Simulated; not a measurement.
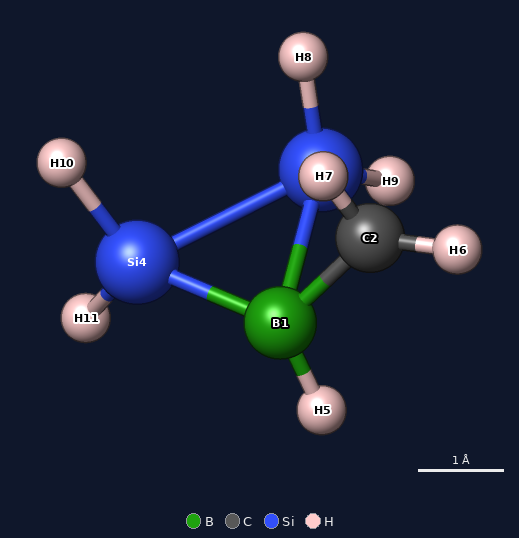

The input geometry (ball-and-stick view, seen at a tilt; atoms are numbered from 1 in the order of the input). Bond lengths as drawn: B–C 1.56 Å, B–H 1.24 Å, B–Si 2.01 to 2.20 Å, C–H 1.04 to 1.12 Å, C–Si 1.96 Å, H–Si 1.41 to 1.59 Å and Si–Si 2.47 Å.

Molecular dynamics of CH7BSi2 (part 1 of 4)

CH7BSi2, computed with RKS PBE-D4/6-31G*.

It belongs to a series of runs on one base structure; here: dynamics from the last frame of an earlier run. Figures and captions count atoms from 1; the log counts them from 0 in places.

**Input**
```yaml
crystal:
  periodic: [false, false, false]
  atoms:
    - { symbol: B, position_ang: [0.411226, -0.217761, 1.060295] }
    - { symbol: C, position_ang: [1.017796, -1.123802, -0.062056] }
    - { symbol: Si, position_ang: [-0.676315, -0.513473, -0.831467] }
    - { symbol: Si, position_ang: [-0.449098, 1.521654, 0.540846] }
    - { symbol: H, position_ang: [-0.054874, -0.859468, 2.0148] }
    - { symbol: H, position_ang: [1.481847, -2.148275, -0.046095] }
    - { symbol: H, position_ang: [1.486765, -0.455819, -0.705162] }
    - { symbol: H, position_ang: [-0.178618, -0.11475, -2.124964] }
    - { symbol: H, position_ang: [-1.772422, -1.398456, -0.835927] }
    - { symbol: H, position_ang: [0.085469, 2.587825, -0.503391] }
    - { symbol: H, position_ang: [-1.791595, 1.983208, 1.242395] }
basis:
  gaussian: { orbitals: "6-31G*" }
hamiltonian:
  xc: pbe
  dispersion: d4
md:
  timestep: 0.5
  n_steps: 150
  ensemble: nve
  temperature: 1000.0
  initial_velocities: maxwell_boltzmann
  seed: 785586
```

Run as:
```bash
dft run input.yaml --threads 1 --pin off --max-ram 2048MiB --backend cpu --events-out ev --progress --plain --runs-dir out
```

**What the program printed**
```
Engine: dft, aarch64-unknown-linux-gnu
Functional definition: PBE
  parameter kappa = 0.804
  parameter beta = 0.06672455060314922
  exchange = pbe_x(kappa = kappa, mu = beta*pi^2/3)
  correlation = pbe_c(beta = beta)
1028 factors; their error is unknown
mean field evaluation 1: about -17561.4211 eV, gradient 5.2e1 eV
mean field evaluation 2: about -17535.9458 eV, gradient 9.8e1 eV
mean field evaluation 4: about -17568.5520 eV, gradient 7.4e0 eV
mean field evaluation 8: about -17568.7913 eV, gradient 1.3e-1 eV
mean field evaluation 16: about -17568.6928 eV, gradient 3.1e-4 eV
mean field -17568.69281579 eV, -645.6375524927 hartree, gradient 2.0e-5 eV, S^2 0.000000; 0 other end points of the search recorded, 0 dependent functions left out
the calculation of the forces begins
reference -17568.69285376 eV, -645.6375538880 hartree; 23, 23 occupied and 59, 59 virtual orbitals, 1028 factors
md step     0: t =     0.00 fs  T =  1000.0 K  F+E_penalty+E_count = -17568.95435114 eV  E_kin = 1.163340 eV  conserved = -17567.79101115 eV  (29 SCF iters)
these checks for a lower state are left out or cut short: starts, cluster_reference, orbital_swaps, neighbouring_geometries, increment
1028 factors; their error is unknown
mean field -17568.74865882 eV, -645.6396046861 hartree, gradient 8.8e-6 eV, S^2 0.000000; 0 other end points of the search recorded, 0 dependent functions left out
the calculation of the forces begins
reference -17568.74869676 eV, -645.6396060804 hartree; 23, 23 occupied and 59, 59 virtual orbitals, 1028 factors
md step     1: t =     0.50 fs  T =  1047.1 K  F+E_penalty+E_count = -17569.00998029 eV  E_kin = 1.218143 eV  conserved = -17567.79183744 eV  (31 SCF iters, 3 dispersion substeps)
[... from here on the SCF iterations and repeated set-up lines of each step are left out, up to the last step ...]
md step     2: t =     1.00 fs  T =  1103.4 K  F+E_penalty+E_count = -17569.07663432 eV  E_kin = 1.283579 eV  conserved = -17567.79305563 eV  (31 SCF iters, 3 dispersion substeps)
md step     3: t =     1.50 fs  T =  1153.0 K  F+E_penalty+E_count = -17569.13552025 eV  E_kin = 1.341274 eV  conserved = -17567.79424661 eV  (30 SCF iters, 3 dispersion substeps)
md step     4: t =     2.00 fs  T =  1180.3 K  F+E_penalty+E_count = -17569.16808681 eV  E_kin = 1.373039 eV  conserved = -17567.79504781 eV  (30 SCF iters, 3 dispersion substeps)
md step     5: t =     2.50 fs  T =  1174.6 K  F+E_penalty+E_count = -17569.16167759 eV  E_kin = 1.366402 eV  conserved = -17567.79527601 eV  (31 SCF iters, 3 dispersion substeps)
md step     6: t =     3.00 fs  T =  1132.6 K  F+E_penalty+E_count = -17569.11255275 eV  E_kin = 1.317636 eV  conserved = -17567.79491672 eV  (31 SCF iters, 3 dispersion substeps)
md step     7: t =     3.50 fs  T =  1059.2 K  F+E_penalty+E_count = -17569.02626962 eV  E_kin = 1.232202 eV  conserved = -17567.79406732 eV  (30 SCF iters, 3 dispersion substeps)
md step     8: t =     4.00 fs  T =   965.6 K  F+E_penalty+E_count = -17568.91617732 eV  E_kin = 1.123272 eV  conserved = -17567.79290492 eV  (30 SCF iters, 3 dispersion substeps)
md step     9: t =     4.50 fs  T =   867.3 K  F+E_penalty+E_count = -17568.80058186 eV  E_kin = 1.008915 eV  conserved = -17567.79166665 eV  (30 SCF iters, 3 dispersion substeps)
md step    10: t =     5.00 fs  T =   780.8 K  F+E_penalty+E_count = -17568.69896599 eV  E_kin = 0.908352 eV  conserved = -17567.79061434 eV  (30 SCF iters, 3 dispersion substeps)
md step    11: t =     5.50 fs  T =   720.3 K  F+E_penalty+E_count = -17568.62787575 eV  E_kin = 0.837906 eV  conserved = -17567.78996996 eV  (31 SCF iters, 3 dispersion substeps)
md step    12: t =     6.00 fs  T =   694.2 K  F+E_penalty+E_count = -17568.59744673 eV  E_kin = 0.807594 eV  conserved = -17567.78985280 eV  (31 SCF iters, 3 dispersion substeps)
md step    13: t =     6.50 fs  T =   704.2 K  F+E_penalty+E_count = -17568.60951566 eV  E_kin = 0.819265 eV  conserved = -17567.79025052 eV  (31 SCF iters, 3 dispersion substeps)
md step    14: t =     7.00 fs  T =   745.0 K  F+E_penalty+E_count = -17568.65775980 eV  E_kin = 0.866721 eV  conserved = -17567.79103861 eV  (30 SCF iters, 3 dispersion substeps)
md step    15: t =     7.50 fs  T =   805.9 K  F+E_penalty+E_count = -17568.72961839 eV  E_kin = 0.937592 eV  conserved = -17567.79202618 eV  (31 SCF iters, 3 dispersion substeps)
md step    16: t =     8.00 fs  T =   873.6 K  F+E_penalty+E_count = -17568.80930298 eV  E_kin = 1.016296 eV  conserved = -17567.79300686 eV  (31 SCF iters, 3 dispersion substeps)
md step    17: t =     8.50 fs  T =   934.7 K  F+E_penalty+E_count = -17568.88112323 eV  E_kin = 1.087332 eV  conserved = -17567.79379110 eV  (31 SCF iters, 3 dispersion substeps)
md step    18: t =     9.00 fs  T =   978.5 K  F+E_penalty+E_count = -17568.93257862 eV  E_kin = 1.138357 eV  conserved = -17567.79422145 eV  (29 SCF iters, 3 dispersion substeps)
md step    19: t =     9.50 fs  T =   999.4 K  F+E_penalty+E_count = -17568.95688104 eV  E_kin = 1.162686 eV  conserved = -17567.79419531 eV  (31 SCF iters, 3 dispersion substeps)
md step    20: t =    10.00 fs  T =   997.8 K  F+E_penalty+E_count = -17568.95446980 eV  E_kin = 1.160750 eV  conserved = -17567.79372013 eV  (31 SCF iters, 3 dispersion substeps)
md step    21: t =    10.50 fs  T =   979.7 K  F+E_penalty+E_count = -17568.93270654 eV  E_kin = 1.139736 eV  conserved = -17567.79297018 eV  (31 SCF iters, 3 dispersion substeps)
md step    22: t =    11.00 fs  T =   954.8 K  F+E_penalty+E_count = -17568.90303516 eV  E_kin = 1.110768 eV  conserved = -17567.79226714 eV  (31 SCF iters, 3 dispersion substeps)
md step    23: t =    11.50 fs  T =   932.0 K  F+E_penalty+E_count = -17568.87615011 eV  E_kin = 1.084241 eV  conserved = -17567.79190879 eV  (31 SCF iters, 3 dispersion substeps)
md step    24: t =    12.00 fs  T =   916.0 K  F+E_penalty+E_count = -17568.85764399 eV  E_kin = 1.065678 eV  conserved = -17567.79196643 eV  (31 SCF iters, 3 dispersion substeps)
md step    25: t =    12.50 fs  T =   906.6 K  F+E_penalty+E_count = -17568.84693728 eV  E_kin = 1.054691 eV  conserved = -17567.79224621 eV  (31 SCF iters, 3 dispersion substeps)
md step    26: t =    13.00 fs  T =   900.4 K  F+E_penalty+E_count = -17568.83997962 eV  E_kin = 1.047508 eV  conserved = -17567.79247155 eV  (31 SCF iters, 3 dispersion substeps)
md step    27: t =    13.50 fs  T =   894.6 K  F+E_penalty+E_count = -17568.83325341 eV  E_kin = 1.040766 eV  conserved = -17567.79248764 eV  (31 SCF iters, 3 dispersion substeps)
md step    28: t =    14.00 fs  T =   888.7 K  F+E_penalty+E_count = -17568.82614630 eV  E_kin = 1.033824 eV  conserved = -17567.79232186 eV  (31 SCF iters, 3 dispersion substeps)
md step    29: t =    14.50 fs  T =   884.2 K  F+E_penalty+E_count = -17568.82070072 eV  E_kin = 1.028592 eV  conserved = -17567.79210827 eV  (31 SCF iters, 3 dispersion substeps)
md step    30: t =    15.00 fs  T =   883.4 K  F+E_penalty+E_count = -17568.81972360 eV  E_kin = 1.027741 eV  conserved = -17567.79198304 eV  (31 SCF iters, 3 dispersion substeps)
md step    31: t =    15.50 fs  T =   887.7 K  F+E_penalty+E_count = -17568.82477589 eV  E_kin = 1.032754 eV  conserved = -17567.79202160 eV  (31 SCF iters, 3 dispersion substeps)
md step    32: t =    16.00 fs  T =   896.4 K  F+E_penalty+E_count = -17568.83501645 eV  E_kin = 1.042787 eV  conserved = -17567.79222963 eV  (31 SCF iters, 3 dispersion substeps)
md step    33: t =    16.50 fs  T =   906.5 K  F+E_penalty+E_count = -17568.84708847 eV  E_kin = 1.054522 eV  conserved = -17567.79256685 eV  (31 SCF iters, 3 dispersion substeps)
md step    34: t =    17.00 fs  T =   913.5 K  F+E_penalty+E_count = -17568.85571616 eV  E_kin = 1.062741 eV  conserved = -17567.79297554 eV  (31 SCF iters, 3 dispersion substeps)
md step    35: t =    17.50 fs  T =   912.2 K  F+E_penalty+E_count = -17568.85458412 eV  E_kin = 1.061188 eV  conserved = -17567.79339612 eV  (31 SCF iters, 3 dispersion substeps)
md step    36: t =    18.00 fs  T =   897.0 K  F+E_penalty+E_count = -17568.83729320 eV  E_kin = 1.043534 eV  conserved = -17567.79375957 eV  (31 SCF iters, 3 dispersion substeps)
md step    37: t =    18.50 fs  T =   863.5 K  F+E_penalty+E_count = -17568.79847408 eV  E_kin = 1.004493 eV  conserved = -17567.79398120 eV  (29 SCF iters, 3 dispersion substeps)
md step    38: t =    19.00 fs  T =   809.0 K  F+E_penalty+E_count = -17568.73515824 eV  E_kin = 0.941199 eV  conserved = -17567.79395920 eV  (31 SCF iters, 3 dispersion substeps)
md step    39: t =    19.50 fs  T =   734.7 K  F+E_penalty+E_count = -17568.64831886 eV  E_kin = 0.854712 eV  conserved = -17567.79360696 eV  (31 SCF iters, 3 dispersion substeps)
md step    40: t =    20.00 fs  T =   645.8 K  F+E_penalty+E_count = -17568.54413906 eV  E_kin = 0.751247 eV  conserved = -17567.79289253 eV  (30 SCF iters, 3 dispersion substeps)
md step    41: t =    20.50 fs  T =   552.3 K  F+E_penalty+E_count = -17568.43438879 eV  E_kin = 0.642507 eV  conserved = -17567.79188212 eV  (31 SCF iters, 3 dispersion substeps)
md step    42: t =    21.00 fs  T =   468.0 K  F+E_penalty+E_count = -17568.33524737 eV  E_kin = 0.544468 eV  conserved = -17567.79077974 eV  (31 SCF iters, 3 dispersion substeps)
md step    43: t =    21.50 fs  T =   407.5 K  F+E_penalty+E_count = -17568.26403656 eV  E_kin = 0.474117 eV  conserved = -17567.78991963 eV  (30 SCF iters, 3 dispersion substeps)
md step    44: t =    22.00 fs  T =   382.0 K  F+E_penalty+E_count = -17568.23402342 eV  E_kin = 0.444358 eV  conserved = -17567.78966557 eV  (31 SCF iters, 3 dispersion substeps)
md step    45: t =    22.50 fs  T =   394.3 K  F+E_penalty+E_count = -17568.24895618 eV  E_kin = 0.458763 eV  conserved = -17567.79019348 eV  (31 SCF iters, 3 dispersion substeps)
md step    46: t =    23.00 fs  T =   437.7 K  F+E_penalty+E_count = -17568.30050451 eV  E_kin = 0.509179 eV  conserved = -17567.79132514 eV  (31 SCF iters, 3 dispersion substeps)
md step    47: t =    23.50 fs  T =   497.1 K  F+E_penalty+E_count = -17568.37095262 eV  E_kin = 0.578348 eV  conserved = -17567.79260501 eV  (31 SCF iters, 3 dispersion substeps)
md step    48: t =    24.00 fs  T =   555.7 K  F+E_penalty+E_count = -17568.44000413 eV  E_kin = 0.646423 eV  conserved = -17567.79358074 eV  (31 SCF iters, 3 dispersion substeps)
md step    49: t =    24.50 fs  T =   599.7 K  F+E_penalty+E_count = -17568.49166955 eV  E_kin = 0.697637 eV  conserved = -17567.79403267 eV  (31 SCF iters, 3 dispersion substeps)
md step    50: t =    25.00 fs  T =   622.2 K  F+E_penalty+E_count = -17568.51786024 eV  E_kin = 0.723871 eV  conserved = -17567.79398905 eV  (31 SCF iters, 3 dispersion substeps)
md step    51: t =    25.50 fs  T =   622.9 K  F+E_penalty+E_count = -17568.51824574 eV  E_kin = 0.724635 eV  conserved = -17567.79361078 eV  (31 SCF iters, 3 dispersion substeps)
md step    52: t =    26.00 fs  T =   605.9 K  F+E_penalty+E_count = -17568.49798819 eV  E_kin = 0.704919 eV  conserved = -17567.79306942 eV  (32 SCF iters, 3 dispersion substeps)
md step    53: t =    26.50 fs  T =   578.2 K  F+E_penalty+E_count = -17568.46514990 eV  E_kin = 0.672657 eV  conserved = -17567.79249253 eV  (32 SCF iters, 3 dispersion substeps)
md step    54: t =    27.00 fs  T =   547.3 K  F+E_penalty+E_count = -17568.42867985 eV  E_kin = 0.636721 eV  conserved = -17567.79195917 eV  (32 SCF iters, 3 dispersion substeps)
md step    55: t =    27.50 fs  T =   520.5 K  F+E_penalty+E_count = -17568.39709054 eV  E_kin = 0.605575 eV  conserved = -17567.79151589 eV  (32 SCF iters, 3 dispersion substeps)
md step    56: t =    28.00 fs  T =   504.1 K  F+E_penalty+E_count = -17568.37760677 eV  E_kin = 0.586413 eV  conserved = -17567.79119347 eV  (31 SCF iters, 3 dispersion substeps)
md step    57: t =    28.50 fs  T =   502.5 K  F+E_penalty+E_count = -17568.37556106 eV  E_kin = 0.584540 eV  conserved = -17567.79102110 eV  (32 SCF iters, 3 dispersion substeps)
md step    58: t =    29.00 fs  T =   518.2 K  F+E_penalty+E_count = -17568.39388186 eV  E_kin = 0.602855 eV  conserved = -17567.79102648 eV  (31 SCF iters, 3 dispersion substeps)
md step    59: t =    29.50 fs  T =   551.4 K  F+E_penalty+E_count = -17568.43265004 eV  E_kin = 0.641420 eV  conserved = -17567.79123010 eV  (32 SCF iters, 3 dispersion substeps)
md step    60: t =    30.00 fs  T =   599.3 K  F+E_penalty+E_count = -17568.48883399 eV  E_kin = 0.697208 eV  conserved = -17567.79162553 eV  (32 SCF iters, 3 dispersion substeps)
md step    61: t =    30.50 fs  T =   657.0 K  F+E_penalty+E_count = -17568.55649497 eV  E_kin = 0.764343 eV  conserved = -17567.79215198 eV  (32 SCF iters, 3 dispersion substeps)
md step    62: t =    31.00 fs  T =   717.9 K  F+E_penalty+E_count = -17568.62783232 eV  E_kin = 0.835151 eV  conserved = -17567.79268145 eV  (32 SCF iters, 3 dispersion substeps)
md step    63: t =    31.50 fs  T =   775.5 K  F+E_penalty+E_count = -17568.69517892 eV  E_kin = 0.902122 eV  conserved = -17567.79305718 eV  (32 SCF iters, 3 dispersion substeps)
md step    64: t =    32.00 fs  T =   825.3 K  F+E_penalty+E_count = -17568.75329835 eV  E_kin = 0.960103 eV  conserved = -17567.79319533 eV  (31 SCF iters, 3 dispersion substeps)
md step    65: t =    32.50 fs  T =   865.8 K  F+E_penalty+E_count = -17568.80046507 eV  E_kin = 1.007275 eV  conserved = -17567.79318995 eV  (31 SCF iters, 3 dispersion substeps)
md step    66: t =    33.00 fs  T =   897.1 K  F+E_penalty+E_count = -17568.83691814 eV  E_kin = 1.043632 eV  conserved = -17567.79328639 eV  (31 SCF iters, 3 dispersion substeps)
md step    67: t =    33.50 fs  T =   917.7 K  F+E_penalty+E_count = -17568.86125475 eV  E_kin = 1.067589 eV  conserved = -17567.79366535 eV  (31 SCF iters, 3 dispersion substeps)
md step    68: t =    34.00 fs  T =   922.9 K  F+E_penalty+E_count = -17568.86789039 eV  E_kin = 1.073665 eV  conserved = -17567.79422537 eV  (31 SCF iters, 3 dispersion substeps)
md step    69: t =    34.50 fs  T =   906.0 K  F+E_penalty+E_count = -17568.84862012 eV  E_kin = 1.054004 eV  conserved = -17567.79461619 eV  (31 SCF iters, 3 dispersion substeps)
md step    70: t =    35.00 fs  T =   862.4 K  F+E_penalty+E_count = -17568.79776016 eV  E_kin = 1.003253 eV  conserved = -17567.79450715 eV  (31 SCF iters, 3 dispersion substeps)
md step    71: t =    35.50 fs  T =   793.6 K  F+E_penalty+E_count = -17568.71704913 eV  E_kin = 0.923226 eV  conserved = -17567.79382315 eV  (31 SCF iters, 3 dispersion substeps)
md step    72: t =    36.00 fs  T =   708.4 K  F+E_penalty+E_count = -17568.61688435 eV  E_kin = 0.824123 eV  conserved = -17567.79276095 eV  (31 SCF iters, 3 dispersion substeps)
md step    73: t =    36.50 fs  T =   620.5 K  F+E_penalty+E_count = -17568.51347415 eV  E_kin = 0.721820 eV  conserved = -17567.79165462 eV  (31 SCF iters, 3 dispersion substeps)
md step    74: t =    37.00 fs  T =   544.2 K  F+E_penalty+E_count = -17568.42385517 eV  E_kin = 0.633049 eV  conserved = -17567.79080573 eV  (31 SCF iters, 3 dispersion substeps)
md step    75: t =    37.50 fs  T =   490.7 K  F+E_penalty+E_count = -17568.36126064 eV  E_kin = 0.570880 eV  conserved = -17567.79038071 eV  (31 SCF iters, 3 dispersion substeps)
md step    76: t =    38.00 fs  T =   465.9 K  F+E_penalty+E_count = -17568.33244850 eV  E_kin = 0.542054 eV  conserved = -17567.79039430 eV  (30 SCF iters, 3 dispersion substeps)
md step    77: t =    38.50 fs  T =   469.8 K  F+E_penalty+E_count = -17568.33732450 eV  E_kin = 0.546571 eV  conserved = -17567.79075330 eV  (31 SCF iters, 3 dispersion substeps)
md step    78: t =    39.00 fs  T =   497.6 K  F+E_penalty+E_count = -17568.37022434 eV  E_kin = 0.578895 eV  conserved = -17567.79132935 eV  (32 SCF iters, 3 dispersion substeps)
md step    79: t =    39.50 fs  T =   541.4 K  F+E_penalty+E_count = -17568.42184817 eV  E_kin = 0.629841 eV  conserved = -17567.79200718 eV  (32 SCF iters, 3 dispersion substeps)
md step    80: t =    40.00 fs  T =   591.7 K  F+E_penalty+E_count = -17568.48109477 eV  E_kin = 0.688393 eV  conserved = -17567.79270138 eV  (32 SCF iters, 3 dispersion substeps)
md step    81: t =    40.50 fs  T =   638.8 K  F+E_penalty+E_count = -17568.53651134 eV  E_kin = 0.743164 eV  conserved = -17567.79334741 eV  (31 SCF iters, 3 dispersion substeps)
md step    82: t =    41.00 fs  T =   673.6 K  F+E_penalty+E_count = -17568.57747611 eV  E_kin = 0.783599 eV  conserved = -17567.79387700 eV  (31 SCF iters, 3 dispersion substeps)
md step    83: t =    41.50 fs  T =   688.8 K  F+E_penalty+E_count = -17568.59544571 eV  E_kin = 0.801254 eV  conserved = -17567.79419178 eV  (30 SCF iters, 3 dispersion substeps)
md step    84: t =    42.00 fs  T =   680.3 K  F+E_penalty+E_count = -17568.58559368 eV  E_kin = 0.791430 eV  conserved = -17567.79416328 eV  (31 SCF iters, 3 dispersion substeps)
md step    85: t =    42.50 fs  T =   649.1 K  F+E_penalty+E_count = -17568.54881338 eV  E_kin = 0.755140 eV  conserved = -17567.79367365 eV  (31 SCF iters, 3 dispersion substeps)
md step    86: t =    43.00 fs  T =   602.3 K  F+E_penalty+E_count = -17568.49336796 eV  E_kin = 0.700651 eV  conserved = -17567.79271727 eV  (32 SCF iters, 3 dispersion substeps)
```

Timing: the PBE-D4/6-31G* dynamics run behind this (11 atoms in its input) took 7.9 min (wall time) on one thread of Arm Neoverse V1, with a peak memory of 0.12 GiB. The host was shared, and the program was a development build.
